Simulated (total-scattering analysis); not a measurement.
# Heating diamond-type C: what happens to the pair distribution function

512 atoms of diamond-type C were heated step by step at zero pressure. The method: classical molecular dynamics, AIREBO (Stuart, Tutein and Harrison, J. Chem. Phys. 112, 6472 (2000)). On the left stands the X-ray G(r) at three temperatures, each an average over 3.1 ps, on the right the mean square displacement along one direction.

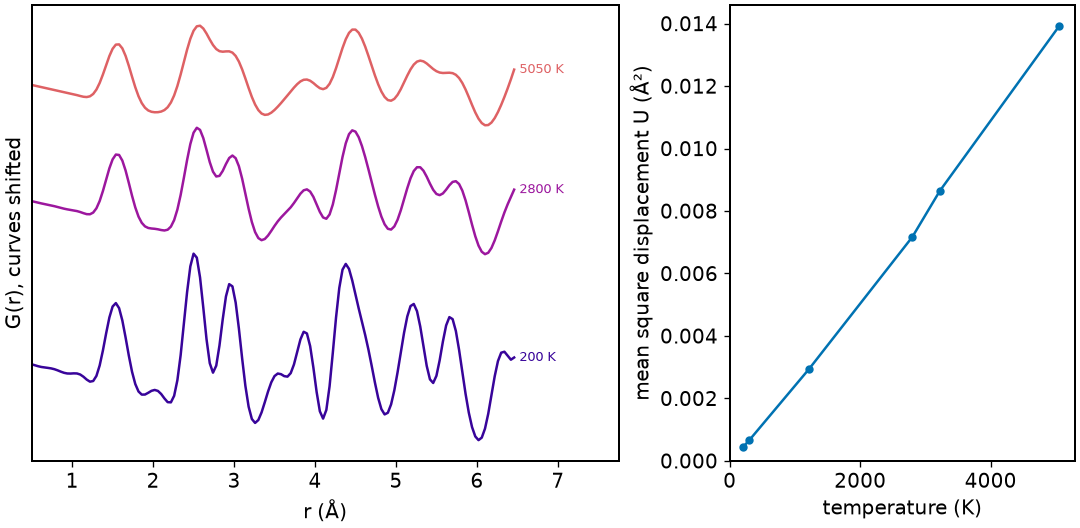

The peaks of G(r) are the distances between atoms; small ripples between them can come from the limited range of Q. Heating makes them wider and lower, since every atom swings further: U of C grows from 0.00043 Å² at 200 K to 0.014 Å² at 5050 K. Over that range T rises 25.2-fold and U 32.4-fold, more than in proportion, since the vibrations aren't quite harmonic. The motion is classical, so U goes to zero with the temperature; real atoms keep their zero-point motion. None of the runs shown melted in its few picoseconds. A small perfect crystal without a surface can be heated well beyond its melting point before it melts.

Values given without a source come from calculations.

The run (LAMMPS, dynamics of 92030 steps in all, C, 512 atoms) took 21 min on 1 thread of AMD EPYC 9R45 (Zen 5), shared host.
